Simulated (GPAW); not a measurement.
# SiH₂OF₂: excited-state calculation (part 1 of 2)

System: SiH₂OF₂, SMILES O[SiH](F)F.
Method: DELTA-SCF (BLYP)/dzp, UKS, scalar-relativistic datasets (GPAW 26.7.0).

The geometry comes from this level: PBE0-D4/def2-TZVP.

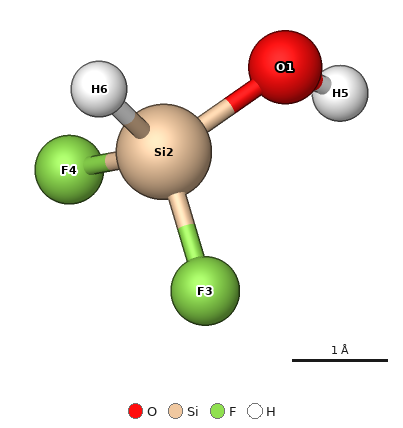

Fig. 1: The structure (ball-and-stick view, seen at a tilt; atoms are numbered from 1 in the order of the input). Bond lengths as drawn: F–Si 1.58 Å, H–O 0.96 Å, H–Si 1.46 Å and O–Si 1.61 Å.

**Summary**

| quantity | value |
| --- | --- |
| outcome | converged |
| hardware | 1 thread of Intel Xeon @ 2.50GHz (Skylake/Cascade Lake), 64 GiB of memory available, shared host |
| wall time | 77 s |
| peak memory | 0.35 GiB |

Settings chosen away from the usual ones: h set to 0.3 (from 0.2). The record of the run, not the program, notes: datasets made with stock radii, not tested. On so coarse a grid the energy depends on the position of the molecule, which gives spurious forces.

**The input (calc.py)**
```python
from ase.io import read
from gpaw import GPAW, setup_paths
from gpaw.atom.configurations import parameters
from gpaw.atom.generator import Generator
from gpaw.directmin.tools import excite
from gpaw.mom import prepare_mom_calculation

mol = read("F2H2OSi.xyz")
mol.center(vacuum=4.5)

for symbol in ["F", "H", "O", "Si"]:
    Generator(symbol, xcname="BLYP", scalarrel=True, nofiles=True, txt=None).run(**parameters[symbol])
setup_paths.insert(0, ".")

calculator = GPAW(mode="lcao",
                  xc="BLYP",
                  maxiter=60,
                  basis="dzp",
                  h=0.3,
                  symmetry="off",
                  spinpol=True,
                  occupations={"name": "fixed-uniform"},
                  nbands="nao",
                  txt="-")
mol.calc = calculator
e0 = mol.get_potential_energy()
calculator.write("gs.gpw", mode="all")

gaps = {}
for name, spins in [('mixed', (0, 0)), ('triplet', (0, 1))]:
    calculator = GPAW("gs.gpw", txt=f'{name}.txt')
    mol = calculator.get_atoms()
    f_sn = excite(calculator, 0, 0, spin=spins)
    prepare_mom_calculation(calculator, mol, f_sn)
    gaps[name] = mol.get_potential_energy() - e0
    print(f'{name:8} {gaps[name]:.3f} eV')
singlet = 2 * gaps['mixed'] - gaps['triplet']
print(f"Spin-purified singlet = {singlet:.3f} eV")
```

**File F2H2OSi.xyz**
```
6

O      0.027700     1.137900    -0.556400
Si     0.121400    -0.236200     0.285200
F      0.731800    -1.405100    -0.592400
F     -1.315500    -0.739700     0.722100
H     -0.477400     1.183000    -1.369500
H      0.954100    -0.003800     1.464900
```

Launch command:
```bash
OMP_NUM_THREADS=1 python calc.py
```

**The program's output**
```
__  _  _
 | _ |_)|_||  |
 |__||  | ||/\| - 26.7.0

units:  Angstrom and eV
cores:  1
OpenMP: False

Versions:
  Python: 3.12.14
  ASE:    3.29.0
  Numpy:  2.5.5
  Scipy:  1.18.1
  Libxc:  7.0.0

        _gpaw.cpython-312-x86_64-linux-gnu.so

Input parameters:
  mode=LCAO(),
  basis={'default': 'dzp'},
  h=0.3,
  maxiter=60,
  nbands='nao',
  occupations=Occupations(name='fixed-uniform'),
  spinpol=True,
  symmetry=Symmetry(point_group=False, time_reversal=False),
  xc=XC(name='BLYP')
        .---------------------------.
       /|                           |
      / |                           |
     /  |                           |
    /   |                           |
   /    |                           |
  /     |                           |
 *      |                           |
 |      |                           |
 |      |            H              |
 |      |                           |
 |      |      F   Si               |
 |      |          H                |
 |      |           F               |
 |      |                           |
 |      .---------------------------.
 |     /                           /
 |    /                           /
 |   /                           /
 |  /                           /
 | /                           /
 |/                           /
 *---------------------------*

Atoms  # Å, Bohr magnetons
|   | symbol |        x |        y |        z |    initial magnetic moments |
|---|--------|----------|----------|----------|-----------------------------|
| 0 |      O | 5.843200 | 7.043000 | 5.313100 | ( 0.0000,  0.0000,  0.0000) |
| 1 |     Si | 5.936900 | 5.668900 | 6.154700 | ( 0.0000,  0.0000,  0.0000) |
| 2 |      F | 6.547300 | 4.500000 | 5.277100 | ( 0.0000,  0.0000,  0.0000) |
| 3 |      F | 4.500000 | 5.165400 | 6.591600 | ( 0.0000,  0.0000,  0.0000) |
| 4 |      H | 5.338100 | 7.088100 | 4.500000 | ( 0.0000,  0.0000,  0.0000) |
| 5 |      H | 6.769600 | 5.901300 | 7.334400 | ( 0.0000,  0.0000,  0.0000) |

Unit cell  # Å
| periodic |         x |         y |         z |   lengths |    angles |
|----------|-----------|-----------|-----------|-----------|-----------|
|       no | 11.269600 |  0.000000 |  0.000000 | 11.269600 | 90.000000 |
|       no |  0.000000 | 11.588100 |  0.000000 | 11.588100 | 90.000000 |
|       no |  0.000000 |  0.000000 | 11.834400 | 11.834400 | 90.000000 |

Number of symmetries: 1
Symmetry operations  # r_c * U_cc + t_c -> r_c
|   | kind |            matrix            |
|---|------|------------------------------|
| 0 |  E   |  1, 0, 0,  0, 1, 0,  0, 0, 1 |

BZ-sampling:
  Number of BZ points: 1
  Number of IBZ points: 1

  Monkhorst-Pack size: [1, 1, 1]
  Monkhorst-Pack shift: [0, 0, 0]

K-points  # in reciprocal-cell coordinates
|   |                                coordinates |     weight |
|---|--------------------------------------------|------------|
| 0 | (  0.00000000,   0.00000000,   0.00000000) | 1.00000000 |

basis functions: 62
Spin-components: 2 (collinear spins)
Bands:           62
Projectors:      26
Spin-degeneracy: 1
Datatype:        <class 'float'>

  Storage: CPU
  Wave functions: 61_504 bytes (61_504 per core)

Parallelization:
  kpt:    1
  domain: 1
  band:   1

Density:
  Valence electrons: 26.0
  Components: 2
  Grid points: [36 40 40]
  Charge: 0.0  # |e|

Potential:
  Grid points: [36 40 40]

species:
  O:
    name:    Oxygen
    Z:       8.0
    valence: 6
    core:    2
    charge:  0.0  # [|e|]
    file:    O.BLYP
    compensation charges:
      type: gauss
      rc: 0.21  # [Å]
      lmax: 2
    cutoffs:
      filter: 1.17  # [Å]
      core: 0.83  # [Å]
    projectors
    | kind |    occ | energy [eV] | rcut [Å] |
    |------|--------|-------------|----------|
    |   2s |  2.000 |     -23.831 |    0.688 |
    |   2p |  4.000 |      -9.023 |    0.598 |
    |    s |        |       3.380 |    0.688 |
    |    p |        |      18.189 |    0.598 |
    |    d |        |       0.000 |    0.619 |

    LCAO basis set for O:
      Name: dzp
      File: O.dzp.basis.gz
      Number of radial functions: 5
      Number of spherical harmonics: 13
        l=0, rc=4.3438 Bohr: 2s-sz confined orbital
        l=1, rc=5.3906 Bohr: 2p-sz confined orbital
        l=0, rc=2.2969 Bohr: 2s-dz split-valence wave
        l=1, rc=2.8906 Bohr: 2p-dz split-valence wave
        l=2, rc=5.3906 Bohr: d-type Gaussian polarization
      Number of RI-basis functions 0

  Si:
    name:    Silicon
    Z:       14.0
    valence: 4
    core:    10
    charge:  0.0  # [|e|]
    file:    Si.BLYP
    compensation charges:
      type: gauss
      rc: 0.33  # [Å]
      lmax: 2
    cutoffs:
      filter: 1.86  # [Å]
      core: 2.06  # [Å]
    projectors
    | kind |    occ | energy [eV] | rcut [Å] |
    |------|--------|-------------|----------|
    |   3s |  2.000 |     -10.683 |    1.058 |
    |   3p |  2.000 |      -3.928 |    1.058 |
    |    s |        |      16.528 |    1.058 |
    |    p |        |      23.284 |    1.058 |
    |    d |        |       0.000 |    1.058 |

    LCAO basis set for Si:
      Name: dzp
      File: Si.dzp.basis.gz
      Number of radial functions: 5
      Number of spherical harmonics: 13
        l=0, rc=6.8594 Bohr: 3s-sz confined orbital
        l=1, rc=9.0625 Bohr: 3p-sz confined orbital
        l=0, rc=3.8906 Bohr: 3s-dz split-valence wave
        l=1, rc=5.2344 Bohr: 3p-dz split-valence wave
        l=2, rc=9.0625 Bohr: d-type Gaussian polarization
      Number of RI-basis functions 0

  F:
    name:    Fluorine
    Z:       9.0
    valence: 7
    core:    2
    charge:  0.0  # [|e|]
    file:    F.BLYP
    compensation charges:
      type: gauss
      rc: 0.20  # [Å]
      lmax: 2
    cutoffs:
      filter: 1.14  # [Å]
      core: 0.74  # [Å]
    projectors
    | kind |    occ | energy [eV] | rcut [Å] |
    |------|--------|-------------|----------|
    |   2s |  2.000 |     -29.774 |    0.635 |
    |   2p |  5.000 |     -11.120 |    0.635 |
    |    s |        |      -2.562 |    0.635 |
    |    p |        |      16.091 |    0.635 |
    |    d |        |       0.000 |    0.635 |

    LCAO basis set for F:
      Name: dzp
      File: F.dzp.basis.gz
      Number of radial functions: 5
      Number of spherical harmonics: 13
        l=0, rc=3.8594 Bohr: 2s-sz confined orbital
        l=1, rc=4.8750 Bohr: 2p-sz confined orbital
        l=0, rc=2.0156 Bohr: 2s-dz split-valence wave
        l=1, rc=2.6094 Bohr: 2p-dz split-valence wave
        l=2, rc=4.8750 Bohr: d-type Gaussian polarization
      Number of RI-basis functions 0

  H:
    name:    Hydrogen
    Z:       1.0
    valence: 1
    core:    0
    charge:  0.0  # [|e|]
    file:    H.BLYP
    compensation charges:
      type: gauss
      rc: 0.15  # [Å]
      lmax: 2
    cutoffs:
      filter: 0.85  # [Å]
      core: 0.53  # [Å]
    projectors
    | kind |    occ | energy [eV] | rcut [Å] |
    |------|--------|-------------|----------|
    |   1s |  1.000 |      -6.535 |    0.476 |
    |    s |        |      20.676 |    0.476 |
    |    p |        |       0.000 |    0.476 |

    LCAO basis set for H:
      Name: dzp
      File: H.dzp.basis.gz
      Number of radial functions: 3
      Number of spherical harmonics: 5
        l=0, rc=6.4219 Bohr: 1s-sz confined orbital
        l=0, rc=3.6094 Bohr: 1s-dz split-valence wave
        l=1, rc=6.4219 Bohr: p-type Gaussian polarization
      Number of RI-basis functions 0

Reference energy: -15392.152374  # eV

eigensolver:
  <gpaw.new.lcao.eigensolver.LCAOEigensolver object at 0x7c6e8a1c5a90>
density mixing:
  MSR1-Mixer
  Pratt-step length: 0.05
  Maximum mixing coefficient: 0.75
  Old densities: 10
  SVD Regularization: 0.005
  Good broyden scale: 1.0
  Trust region scale: 1.0
  Backstep threshold: 4.0
  History deletion threshold: 6.0
  Fourier metric: weight=20.0, sigma=0.015

occupation numbers:
  Fixed-uniform occupations:
  [[1. 1. 1. 1. 1. 1. 1. 1. 1. 1. 1. 1. 1. 0. 0. 0. 0. 0. 0. 0. 0. 0. 0. 0.
    0. 0. 0. 0. 0. 0. 0. 0. 0. 0. 0. 0. 0. 0. 0. 0. 0. 0. 0. 0. 0. 0. 0. 0.
    0. 0. 0. 0. 0. 0. 0. 0. 0. 0. 0. 0. 0. 0.]
   [1. 1. 1. 1. 1. 1. 1. 1. 1. 1. 1. 1. 1. 0. 0. 0. 0. 0. 0. 0. 0. 0. 0. 0.
    0. 0. 0. 0. 0. 0. 0. 0. 0. 0. 0. 0. 0. 0. 0. 0. 0. 0. 0. 0. 0. 0. 0. 0.
    0. 0. 0. 0. 0. 0. 0. 0. 0. 0. 0. 0. 0. 0.]]

FastPoissonSolver using
    Stencil: 6*3+1=19 point O(h^6) finite-difference Laplacian
    FFT axes: []
    FST axes: [np.int64(0), np.int64(1), np.int64(2)]

xc functional:
  name: BLYP with 2 nearest neighbor stencil
interpolation: tri-quintic # 5. degree polynomial
```
